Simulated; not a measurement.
## Run report: TiH2SClF3, molecular dynamics (part 1 of 5)

The run: molecular dynamics of TiH2SClF3. Method and program: RKS BLYP/def2-SVP.

It belongs to a series of runs on one base structure; here: dynamics from the highest image of the converged band. Figures and captions count atoms from 1; the log counts them from 0 in places.

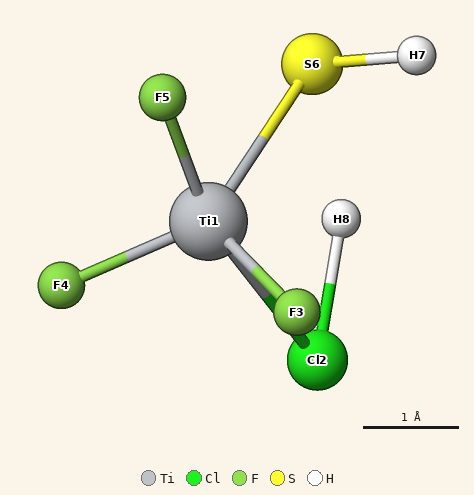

*The structure as given in the input (ball-and-stick view, seen at a tilt; atoms are numbered from 1 in the order of the input). Sticks mark near contacts.*

Bond lengths as drawn: Cl–H 1.52 Å, Cl–Ti 2.69 Å, F–Ti 1.75 Å, H–S 1.37 Å and S–Ti 2.53 Å.

Input:
```yaml
crystal:
  periodic: [false, false, false]
  atoms:
    - { symbol: Ti, position_ang: [-0.414757, 0.096536, -0.156383] }
    - { symbol: Cl, position_ang: [-0.229066, 0.638853, 2.473381] }
    - { symbol: F, position_ang: [0.918305, -1.009792, 0.077301] }
    - { symbol: F, position_ang: [0.038582, 1.746739, -0.500074] }
    - { symbol: F, position_ang: [-0.959522, -0.448777, -1.730075] }
    - { symbol: S, position_ang: [-2.71058, -0.343965, 0.822344] }
    - { symbol: H, position_ang: [-2.448266, -1.683388, 0.908959] }
    - { symbol: H, position_ang: [-1.599695, 0.130996, 2.070646] }
basis:
  gaussian: { orbitals: def2-SVP }
hamiltonian:
  xc: blyp
md:
  timestep: 0.5
  n_steps: 200
  ensemble: nve
  temperature: 100.0
  initial_velocities: maxwell_boltzmann
  seed: 6855
```

Hardware: 4 threads of Arm Neoverse V1, 24 GiB of memory available, shared host.

Run as:
```bash
dft run input.yaml --threads 4 --pin off --max-ram 5120MiB --backend cpu --events-out ev --progress --plain --runs-dir out
```

Output:
```
Engine: dft, aarch64-unknown-linux-gnu
Functional definition: BLYP
  parameter beta = 0.0042
  parameter a = 0.04918
  parameter b = 0.132
  parameter c = 0.2533
  parameter d = 0.349
  exchange = b88_x(beta = beta)
  correlation = lyp_c(a = a, b = b, c = c, d = d)
1340 factors; their error is unknown
mean field evaluation 1: about -54639.6813 eV, gradient 6.7e1 eV
mean field evaluation 2: about -54241.6135 eV, gradient 4.8e2 eV
mean field evaluation 4: about -54642.2229 eV, gradient 5.3e1 eV
mean field evaluation 8: about -54647.1580 eV, gradient 1.0e0 eV
mean field evaluation 16: about -54647.0986 eV, gradient 2.1e-3 eV
mean field -54647.09859150 eV, -2008.2438321037 hartree, gradient 2.8e-5 eV, S^2 0.000000; 0 other end points of the search recorded, 0 dependent functions left out
the calculation of the forces begins
reference -54647.09905290 eV, -2008.2438490598 hartree; 42, 42 occupied and 77, 77 virtual orbitals, 1340 factors
md step     0: t =     0.00 fs  T =   100.0 K  F+E_penalty+E_count = -54647.09859150 eV  E_kin = 0.077556 eV  conserved = -54647.02103550 eV  (32 SCF iters)
these checks for a lower state are left out or cut short: starts, cluster_reference, orbital_swaps, neighbouring_geometries, increment
1340 factors; their error is unknown
mean field -54647.09838290 eV, -2008.2438244380 hartree, gradient 1.4e-5 eV, S^2 0.000000; 0 other end points of the search recorded, 0 dependent functions left out
the calculation of the forces begins
reference -54647.09884429 eV, -2008.2438413937 hartree; 42, 42 occupied and 77, 77 virtual orbitals, 1340 factors
md step     1: t =     0.50 fs  T =    99.7 K  F+E_penalty+E_count = -54647.09838290 eV  E_kin = 0.077347 eV  conserved = -54647.02103562 eV  (26 SCF iters)
[... from here on the SCF iterations and repeated set-up lines of each step are left out, up to the last step ...]
md step     2: t =     1.00 fs  T =    98.9 K  F+E_penalty+E_count = -54647.09777540 eV  E_kin = 0.076740 eV  conserved = -54647.02103496 eV  (27 SCF iters)
md step     3: t =     1.50 fs  T =    97.7 K  F+E_penalty+E_count = -54647.09678134 eV  E_kin = 0.075748 eV  conserved = -54647.02103359 eV  (27 SCF iters)
md step     4: t =     2.00 fs  T =    95.9 K  F+E_penalty+E_count = -54647.09542428 eV  E_kin = 0.074393 eV  conserved = -54647.02103159 eV  (27 SCF iters)
md step     5: t =     2.50 fs  T =    93.7 K  F+E_penalty+E_count = -54647.09373743 eV  E_kin = 0.072708 eV  conserved = -54647.02102912 eV  (27 SCF iters)
md step     6: t =     3.00 fs  T =    91.2 K  F+E_penalty+E_count = -54647.09176163 eV  E_kin = 0.070735 eV  conserved = -54647.02102632 eV  (27 SCF iters)
md step     7: t =     3.50 fs  T =    88.3 K  F+E_penalty+E_count = -54647.08954309 eV  E_kin = 0.068520 eV  conserved = -54647.02102328 eV  (27 SCF iters)
md step     8: t =     4.00 fs  T =    85.2 K  F+E_penalty+E_count = -54647.08713157 eV  E_kin = 0.066111 eV  conserved = -54647.02102011 eV  (26 SCF iters)
md step     9: t =     4.50 fs  T =    82.0 K  F+E_penalty+E_count = -54647.08457887 eV  E_kin = 0.063562 eV  conserved = -54647.02101686 eV  (26 SCF iters)
md step    10: t =     5.00 fs  T =    78.6 K  F+E_penalty+E_count = -54647.08193786 eV  E_kin = 0.060924 eV  conserved = -54647.02101353 eV  (26 SCF iters)
md step    11: t =     5.50 fs  T =    75.1 K  F+E_penalty+E_count = -54647.07926224 eV  E_kin = 0.058252 eV  conserved = -54647.02101016 eV  (26 SCF iters)
md step    12: t =     6.00 fs  T =    71.7 K  F+E_penalty+E_count = -54647.07660646 eV  E_kin = 0.055600 eV  conserved = -54647.02100682 eV  (26 SCF iters)
md step    13: t =     6.50 fs  T =    68.4 K  F+E_penalty+E_count = -54647.07402553 eV  E_kin = 0.053022 eV  conserved = -54647.02100336 eV  (26 SCF iters)
md step    14: t =     7.00 fs  T =    65.2 K  F+E_penalty+E_count = -54647.07157538 eV  E_kin = 0.050576 eV  conserved = -54647.02099987 eV  (26 SCF iters)
md step    15: t =     7.50 fs  T =    62.3 K  F+E_penalty+E_count = -54647.06931192 eV  E_kin = 0.048315 eV  conserved = -54647.02099646 eV  (26 SCF iters)
md step    16: t =     8.00 fs  T =    59.7 K  F+E_penalty+E_count = -54647.06728988 eV  E_kin = 0.046297 eV  conserved = -54647.02099323 eV  (26 SCF iters)
md step    17: t =     8.50 fs  T =    57.5 K  F+E_penalty+E_count = -54647.06556112 eV  E_kin = 0.044571 eV  conserved = -54647.02099061 eV  (26 SCF iters)
md step    18: t =     9.00 fs  T =    55.7 K  F+E_penalty+E_count = -54647.06417165 eV  E_kin = 0.043183 eV  conserved = -54647.02098873 eV  (26 SCF iters)
md step    19: t =     9.50 fs  T =    54.4 K  F+E_penalty+E_count = -54647.06315867 eV  E_kin = 0.042172 eV  conserved = -54647.02098704 eV  (26 SCF iters)
md step    20: t =    10.00 fs  T =    53.6 K  F+E_penalty+E_count = -54647.06254988 eV  E_kin = 0.041564 eV  conserved = -54647.02098605 eV  (26 SCF iters)
md step    21: t =    10.50 fs  T =    53.3 K  F+E_penalty+E_count = -54647.06236043 eV  E_kin = 0.041374 eV  conserved = -54647.02098593 eV  (26 SCF iters)
md step    22: t =    11.00 fs  T =    53.6 K  F+E_penalty+E_count = -54647.06259226 eV  E_kin = 0.041606 eV  conserved = -54647.02098675 eV  (27 SCF iters)
md step    23: t =    11.50 fs  T =    54.5 K  F+E_penalty+E_count = -54647.06323406 eV  E_kin = 0.042246 eV  conserved = -54647.02098818 eV  (27 SCF iters)
md step    24: t =    12.00 fs  T =    55.8 K  F+E_penalty+E_count = -54647.06426326 eV  E_kin = 0.043273 eV  conserved = -54647.02099020 eV  (32 SCF iters)
md step    25: t =    12.50 fs  T =    57.6 K  F+E_penalty+E_count = -54647.06564750 eV  E_kin = 0.044655 eV  conserved = -54647.02099269 eV  (27 SCF iters)
md step    26: t =    13.00 fs  T =    59.8 K  F+E_penalty+E_count = -54647.06734674 eV  E_kin = 0.046352 eV  conserved = -54647.02099497 eV  (26 SCF iters)
md step    27: t =    13.50 fs  T =    62.3 K  F+E_penalty+E_count = -54647.06931753 eV  E_kin = 0.048320 eV  conserved = -54647.02099788 eV  (27 SCF iters)
md step    28: t =    14.00 fs  T =    65.1 K  F+E_penalty+E_count = -54647.07151231 eV  E_kin = 0.050511 eV  conserved = -54647.02100090 eV  (27 SCF iters)
md step    29: t =    14.50 fs  T =    68.2 K  F+E_penalty+E_count = -54647.07388263 eV  E_kin = 0.052879 eV  conserved = -54647.02100395 eV  (27 SCF iters)
md step    30: t =    15.00 fs  T =    71.4 K  F+E_penalty+E_count = -54647.07637956 eV  E_kin = 0.055373 eV  conserved = -54647.02100685 eV  (27 SCF iters)
md step    31: t =    15.50 fs  T =    74.7 K  F+E_penalty+E_count = -54647.07895467 eV  E_kin = 0.057945 eV  conserved = -54647.02100984 eV  (32 SCF iters)
md step    32: t =    16.00 fs  T =    78.1 K  F+E_penalty+E_count = -54647.08155951 eV  E_kin = 0.060547 eV  conserved = -54647.02101280 eV  (32 SCF iters)
md step    33: t =    16.50 fs  T =    81.4 K  F+E_penalty+E_count = -54647.08414634 eV  E_kin = 0.063131 eV  conserved = -54647.02101568 eV  (32 SCF iters)
md step    34: t =    17.00 fs  T =    84.6 K  F+E_penalty+E_count = -54647.08666864 eV  E_kin = 0.065650 eV  conserved = -54647.02101839 eV  (32 SCF iters)
md step    35: t =    17.50 fs  T =    87.8 K  F+E_penalty+E_count = -54647.08908229 eV  E_kin = 0.068061 eV  conserved = -54647.02102085 eV  (32 SCF iters)
md step    36: t =    18.00 fs  T =    90.7 K  F+E_penalty+E_count = -54647.09134714 eV  E_kin = 0.070324 eV  conserved = -54647.02102291 eV  (32 SCF iters)
md step    37: t =    18.50 fs  T =    93.4 K  F+E_penalty+E_count = -54647.09342920 eV  E_kin = 0.072405 eV  conserved = -54647.02102446 eV  (32 SCF iters)
md step    38: t =    19.00 fs  T =    95.8 K  F+E_penalty+E_count = -54647.09530278 eV  E_kin = 0.074277 eV  conserved = -54647.02102530 eV  (32 SCF iters)
md step    39: t =    19.50 fs  T =    97.9 K  F+E_penalty+E_count = -54647.09695286 eV  E_kin = 0.075927 eV  conserved = -54647.02102538 eV  (32 SCF iters)
md step    40: t =    20.00 fs  T =    99.7 K  F+E_penalty+E_count = -54647.09837650 eV  E_kin = 0.077352 eV  conserved = -54647.02102451 eV  (32 SCF iters)
md step    41: t =    20.50 fs  T =   101.3 K  F+E_penalty+E_count = -54647.09958411 eV  E_kin = 0.078561 eV  conserved = -54647.02102294 eV  (32 SCF iters)
md step    42: t =    21.00 fs  T =   102.6 K  F+E_penalty+E_count = -54647.10059854 eV  E_kin = 0.079578 eV  conserved = -54647.02102067 eV  (32 SCF iters)
md step    43: t =    21.50 fs  T =   103.7 K  F+E_penalty+E_count = -54647.10145394 eV  E_kin = 0.080436 eV  conserved = -54647.02101773 eV  (32 SCF iters)
md step    44: t =    22.00 fs  T =   104.7 K  F+E_penalty+E_count = -54647.10219361 eV  E_kin = 0.081179 eV  conserved = -54647.02101459 eV  (31 SCF iters)
md step    45: t =    22.50 fs  T =   105.5 K  F+E_penalty+E_count = -54647.10286622 eV  E_kin = 0.081855 eV  conserved = -54647.02101150 eV  (32 SCF iters)
md step    46: t =    23.00 fs  T =   106.4 K  F+E_penalty+E_count = -54647.10352197 eV  E_kin = 0.082514 eV  conserved = -54647.02100840 eV  (32 SCF iters)
md step    47: t =    23.50 fs  T =   107.3 K  F+E_penalty+E_count = -54647.10420970 eV  E_kin = 0.083204 eV  conserved = -54647.02100576 eV  (32 SCF iters)
md step    48: t =    24.00 fs  T =   108.3 K  F+E_penalty+E_count = -54647.10497257 eV  E_kin = 0.083969 eV  conserved = -54647.02100365 eV  (32 SCF iters)
md step    49: t =    24.50 fs  T =   109.4 K  F+E_penalty+E_count = -54647.10584578 eV  E_kin = 0.084843 eV  conserved = -54647.02100251 eV  (32 SCF iters)
md step    50: t =    25.00 fs  T =   110.7 K  F+E_penalty+E_count = -54647.10685284 eV  E_kin = 0.085851 eV  conserved = -54647.02100208 eV  (32 SCF iters)
md step    51: t =    25.50 fs  T =   112.2 K  F+E_penalty+E_count = -54647.10800472 eV  E_kin = 0.087002 eV  conserved = -54647.02100283 eV  (33 SCF iters)
md step    52: t =    26.00 fs  T =   113.8 K  F+E_penalty+E_count = -54647.10929663 eV  E_kin = 0.088292 eV  conserved = -54647.02100481 eV  (33 SCF iters)
md step    53: t =    26.50 fs  T =   115.7 K  F+E_penalty+E_count = -54647.11070678 eV  E_kin = 0.089699 eV  conserved = -54647.02100821 eV  (33 SCF iters)
md step    54: t =    27.00 fs  T =   117.6 K  F+E_penalty+E_count = -54647.11219499 eV  E_kin = 0.091182 eV  conserved = -54647.02101328 eV  (33 SCF iters)
md step    55: t =    27.50 fs  T =   119.5 K  F+E_penalty+E_count = -54647.11370155 eV  E_kin = 0.092682 eV  conserved = -54647.02101940 eV  (33 SCF iters)
md step    56: t =    28.00 fs  T =   121.4 K  F+E_penalty+E_count = -54647.11515048 eV  E_kin = 0.094124 eV  conserved = -54647.02102648 eV  (33 SCF iters)
md step    57: t =    28.50 fs  T =   123.0 K  F+E_penalty+E_count = -54647.11645396 eV  E_kin = 0.095420 eV  conserved = -54647.02103418 eV  (33 SCF iters)
md step    58: t =    29.00 fs  T =   124.4 K  F+E_penalty+E_count = -54647.11752138 eV  E_kin = 0.096480 eV  conserved = -54647.02104138 eV  (33 SCF iters)
md step    59: t =    29.50 fs  T =   125.4 K  F+E_penalty+E_count = -54647.11827433 eV  E_kin = 0.097228 eV  conserved = -54647.02104678 eV  (33 SCF iters)
md step    60: t =    30.00 fs  T =   125.9 K  F+E_penalty+E_count = -54647.11866581 eV  E_kin = 0.097617 eV  conserved = -54647.02104892 eV  (33 SCF iters)
md step    61: t =    30.50 fs  T =   125.9 K  F+E_penalty+E_count = -54647.11870181 eV  E_kin = 0.097655 eV  conserved = -54647.02104634 eV  (33 SCF iters)
md step    62: t =    31.00 fs  T =   125.6 K  F+E_penalty+E_count = -54647.11846147 eV  E_kin = 0.097424 eV  conserved = -54647.02103796 eV  (33 SCF iters)
md step    63: t =    31.50 fs  T =   125.2 K  F+E_penalty+E_count = -54647.11811010 eV  E_kin = 0.097086 eV  conserved = -54647.02102399 eV  (33 SCF iters)
md step    64: t =    32.00 fs  T =   124.9 K  F+E_penalty+E_count = -54647.11789658 eV  E_kin = 0.096891 eV  conserved = -54647.02100555 eV  (33 SCF iters)
md step    65: t =    32.50 fs  T =   125.3 K  F+E_penalty+E_count = -54647.11813254 eV  E_kin = 0.097147 eV  conserved = -54647.02098530 eV  (33 SCF iters)
md step    66: t =    33.00 fs  T =   126.6 K  F+E_penalty+E_count = -54647.11914981 eV  E_kin = 0.098183 eV  conserved = -54647.02096699 eV  (32 SCF iters)
md step    67: t =    33.50 fs  T =   129.3 K  F+E_penalty+E_count = -54647.12124234 eV  E_kin = 0.100288 eV  conserved = -54647.02095470 eV  (33 SCF iters)
md step    68: t =    34.00 fs  T =   133.6 K  F+E_penalty+E_count = -54647.12460426 eV  E_kin = 0.103652 eV  conserved = -54647.02095196 eV  (34 SCF iters)
md step    69: t =    34.50 fs  T =   139.7 K  F+E_penalty+E_count = -54647.12927905 eV  E_kin = 0.108319 eV  conserved = -54647.02096014 eV  (33 SCF iters)
md step    70: t =    35.00 fs  T =   147.2 K  F+E_penalty+E_count = -54647.13513720 eV  E_kin = 0.114159 eV  conserved = -54647.02097856 eV  (33 SCF iters)
md step    71: t =    35.50 fs  T =   155.9 K  F+E_penalty+E_count = -54647.14188834 eV  E_kin = 0.120884 eV  conserved = -54647.02100428 eV  (33 SCF iters)
md step    72: t =    36.00 fs  T =   165.2 K  F+E_penalty+E_count = -54647.14912780 eV  E_kin = 0.128095 eV  conserved = -54647.02103275 eV  (34 SCF iters)
md step    73: t =    36.50 fs  T =   174.5 K  F+E_penalty+E_count = -54647.15640655 eV  E_kin = 0.135347 eV  conserved = -54647.02105921 eV  (34 SCF iters)
md step    74: t =    37.00 fs  T =   183.4 K  F+E_penalty+E_count = -54647.16330662 eV  E_kin = 0.142227 eV  conserved = -54647.02107942 eV  (34 SCF iters)
md step    75: t =    37.50 fs  T =   191.4 K  F+E_penalty+E_count = -54647.16950693 eV  E_kin = 0.148416 eV  conserved = -54647.02109063 eV  (34 SCF iters)
md step    76: t =    38.00 fs  T =   198.2 K  F+E_penalty+E_count = -54647.17482689 eV  E_kin = 0.153735 eV  conserved = -54647.02109183 eV  (34 SCF iters)
md step    77: t =    38.50 fs  T =   203.9 K  F+E_penalty+E_count = -54647.17924365 eV  E_kin = 0.158160 eV  conserved = -54647.02108362 eV  (34 SCF iters)
md step    78: t =    39.00 fs  T =   208.6 K  F+E_penalty+E_count = -54647.18288433 eV  E_kin = 0.161817 eV  conserved = -54647.02106767 eV  (33 SCF iters)
md step    79: t =    39.50 fs  T =   212.7 K  F+E_penalty+E_count = -54647.18599952 eV  E_kin = 0.164953 eV  conserved = -54647.02104646 eV  (34 SCF iters)
md step    80: t =    40.00 fs  T =   216.5 K  F+E_penalty+E_count = -54647.18892466 eV  E_kin = 0.167902 eV  conserved = -54647.02102290 eV  (34 SCF iters)
md step    81: t =    40.50 fs  T =   220.5 K  F+E_penalty+E_count = -54647.19203527 eV  E_kin = 0.171036 eV  conserved = -54647.02099955 eV  (33 SCF iters)
md step    82: t =    41.00 fs  T =   225.3 K  F+E_penalty+E_count = -54647.19570291 eV  E_kin = 0.174724 eV  conserved = -54647.02097911 eV  (33 SCF iters)
md step    83: t =    41.50 fs  T =   231.2 K  F+E_penalty+E_count = -54647.20025272 eV  E_kin = 0.179289 eV  conserved = -54647.02096391 eV  (33 SCF iters)
md step    84: t =    42.00 fs  T =   238.5 K  F+E_penalty+E_count = -54647.20592636 eV  E_kin = 0.184970 eV  conserved = -54647.02095588 eV  (34 SCF iters)
md step    85: t =    42.50 fs  T =   247.4 K  F+E_penalty+E_count = -54647.21285109 eV  E_kin = 0.191895 eV  conserved = -54647.02095651 eV  (33 SCF iters)
md step    86: t =    43.00 fs  T =   257.9 K  F+E_penalty+E_count = -54647.22101677 eV  E_kin = 0.200050 eV  conserved = -54647.02096674 eV  (33 SCF iters)
md step    87: t =    43.50 fs  T =   269.8 K  F+E_penalty+E_count = -54647.23026246 eV  E_kin = 0.209276 eV  conserved = -54647.02098662 eV  (34 SCF iters)
md step    88: t =    44.00 fs  T =   282.7 K  F+E_penalty+E_count = -54647.24027673 eV  E_kin = 0.219261 eV  conserved = -54647.02101531 eV  (33 SCF iters)
md step    89: t =    44.50 fs  T =   296.0 K  F+E_penalty+E_count = -54647.25061452 eV  E_kin = 0.229564 eV  conserved = -54647.02105050 eV  (33 SCF iters)
md step    90: t =    45.00 fs  T =   309.0 K  F+E_penalty+E_count = -54647.26073660 eV  E_kin = 0.239648 eV  conserved = -54647.02108840 eV  (33 SCF iters)
md step    91: t =    45.50 fs  T =   321.0 K  F+E_penalty+E_count = -54647.27007332 eV  E_kin = 0.248950 eV  conserved = -54647.02112330 eV  (34 SCF iters)
md step    92: t =    46.00 fs  T =   331.3 K  F+E_penalty+E_count = -54647.27811387 eV  E_kin = 0.256965 eV  conserved = -54647.02114845 eV  (34 SCF iters)
md step    93: t =    46.50 fs  T =   339.6 K  F+E_penalty+E_count = -54647.28451120 eV  E_kin = 0.263354 eV  conserved = -54647.02115699 eV  (33 SCF iters)
md step    94: t =    47.00 fs  T =   345.6 K  F+E_penalty+E_count = -54647.28918473 eV  E_kin = 0.268041 eV  conserved = -54647.02114409 eV  (34 SCF iters)
md step    95: t =    47.50 fs  T =   349.8 K  F+E_penalty+E_count = -54647.29239034 eV  E_kin = 0.271281 eV  conserved = -54647.02110919 eV  (34 SCF iters)
md step    96: t =    48.00 fs  T =   352.9 K  F+E_penalty+E_count = -54647.29472297 eV  E_kin = 0.273666 eV  conserved = -54647.02105727 eV  (33 SCF iters)
md step    97: t =    48.50 fs  T =   355.9 K  F+E_penalty+E_count = -54647.29702808 eV  E_kin = 0.276028 eV  conserved = -54647.02100004 eV  (33 SCF iters)
md step    98: t =    49.00 fs  T =   360.1 K  F+E_penalty+E_count = -54647.30021909 eV  E_kin = 0.279266 eV  conserved = -54647.02095271 eV  (33 SCF iters)
md step    99: t =    49.50 fs  T =   366.3 K  F+E_penalty+E_count = -54647.30504288 eV  E_kin = 0.284113 eV  conserved = -54647.02092942 eV  (32 SCF iters)
md step   100: t =    50.00 fs  T =   375.1 K  F+E_penalty+E_count = -54647.31186445 eV  E_kin = 0.290927 eV  conserved = -54647.02093790 eV  (33 SCF iters)
md step   101: t =    50.50 fs  T =   386.3 K  F+E_penalty+E_count = -54647.32055006 eV  E_kin = 0.299574 eV  conserved = -54647.02097640 eV  (33 SCF iters)
md step   102: t =    51.00 fs  T =   399.0 K  F+E_penalty+E_count = -54647.33049592 eV  E_kin = 0.309462 eV  conserved = -54647.02103405 eV  (33 SCF iters)
md step   103: t =    51.50 fs  T =   412.2 K  F+E_penalty+E_count = -54647.34079503 eV  E_kin = 0.319700 eV  conserved = -54647.02109504 eV  (33 SCF iters)
md step   104: t =    52.00 fs  T =   424.6 K  F+E_penalty+E_count = -54647.35048100 eV  E_kin = 0.329337 eV  conserved = -54647.02114403 eV  (33 SCF iters)
md step   105: t =    52.50 fs  T =   435.3 K  F+E_penalty+E_count = -54647.35876664 eV  E_kin = 0.337596 eV  conserved = -54647.02117062 eV  (33 SCF iters)
md step   106: t =    53.00 fs  T =   443.6 K  F+E_penalty+E_count = -54647.36520980 eV  E_kin = 0.344039 eV  conserved = -54647.02117123 eV  (33 SCF iters)
md step   107: t =    53.50 fs  T =   449.5 K  F+E_penalty+E_count = -54647.36977538 eV  E_kin = 0.348627 eV  conserved = -54647.02114821 eV  (34 SCF iters)
md step   108: t =    54.00 fs  T =   453.5 K  F+E_penalty+E_count = -54647.37280163 eV  E_kin = 0.351693 eV  conserved = -54647.02110831 eV  (33 SCF iters)
md step   109: t =    54.50 fs  T =   456.2 K  F+E_penalty+E_count = -54647.37489931 eV  E_kin = 0.353839 eV  conserved = -54647.02106006 eV  (33 SCF iters)
md step   110: t =    55.00 fs  T =   458.8 K  F+E_penalty+E_count = -54647.37682020 eV  E_kin = 0.355808 eV  conserved = -54647.02101174 eV  (33 SCF iters)
md step   111: t =    55.50 fs  T =   462.1 K  F+E_penalty+E_count = -54647.37932455 eV  E_kin = 0.358354 eV  conserved = -54647.02097059 eV  (33 SCF iters)
```

Timing: the BLYP/def2-SVP dynamics run behind this (8 atoms in its input) took 5.5 min of wall time on 4 threads of Arm Neoverse V1. The machine was shared, so the time is rough. The program was a development build.
